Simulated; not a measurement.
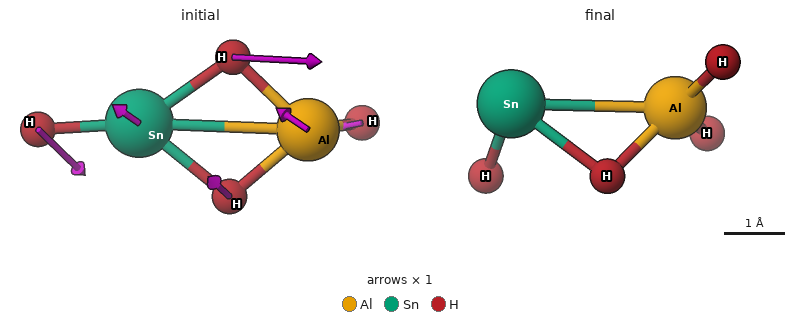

The structure of AlSnH₄ (multiplicity 2) before (left) and after (right) a relaxation, at one scale. The purple arrows give the displacements, at their true length.

The picture is a ball-and-stick view, seen face on.

The calculation used an electronic-structure code, UKS PBE-D4/def2-SVP. (force threshold 0.03 eV/Å; at most 250 steps)

Summarise the run.

Answer. After 15 geometry steps the energy has fallen by 49.9 kcal/mol. The largest force component goes from 1.5 to 0.009 eV/Å. An H atom moves most after the best rigid fit: 1.73 Å. Largest moves by element: H 1.73 Å, Al 0.74 Å, Sn 0.64 Å. Some distances before and after: H–Sn 1.947 → 3.718 Å, Al–H 1.749 → 1.595 Å, H–Sn 1.947 → 2.054 Å, H–Sn 1.700 → 1.792 Å. Among the angles between lasting bonds that change: Al–Sn–H 171.5° → 98.6°, Sn–Al–H 42.1° → 114.5°, H–Sn–H 137.5° → 85.4°. Cost: 27 s on 2 threads of Arm Neoverse V1 (shared host).
